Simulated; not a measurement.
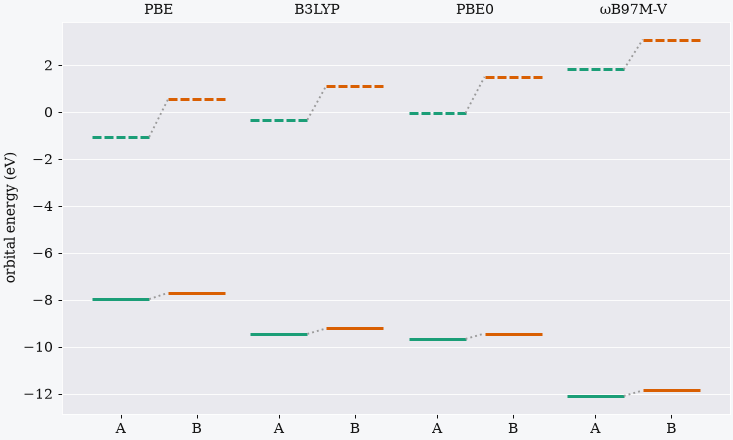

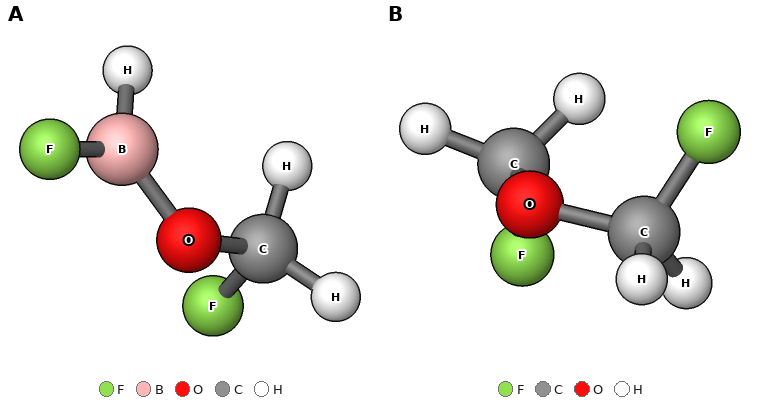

One change: A, CH₃BF₂O (SMILES FBOCF), becomes B, C₂H₄F₂O (SMILES FCOCF). BHF (bound through B) on O is replaced by CH₂F (bound through C). HOMO (solid) and LUMO (dashed) computed in def2-TZVPP at PBE0-D4/def2-TZVP geometries, both minima by their frequencies, gas phase. Empty levels above zero depend strongly on the basis.

### What does the change do to HOMO and LUMO?

PBE: the HOMO rises by 0.27 eV, the LUMO rises by 1.61 eV, and the separation goes from 6.91 to 8.26 eV. B3LYP: the HOMO rises by 0.24 eV, the LUMO rises by 1.46 eV, and the separation goes from 9.12 to 10.35 eV. PBE0: the HOMO rises by 0.23 eV, the LUMO rises by 1.54 eV, and the separation goes from 9.63 to 10.94 eV. ωB97M-V: the HOMO rises by 0.23 eV, the LUMO rises by 1.27 eV, and the separation goes from 13.91 to 14.95 eV.

### Do the functionals agree on the effect?

They agree on the direction for both levels; the HOMO shift lies between 0.23 and 0.27 eV and the LUMO shift between 1.27 and 1.61 eV, while the separations themselves differ by up to 7.0 eV between functionals.

Note: one conformer of each flexible molecule.
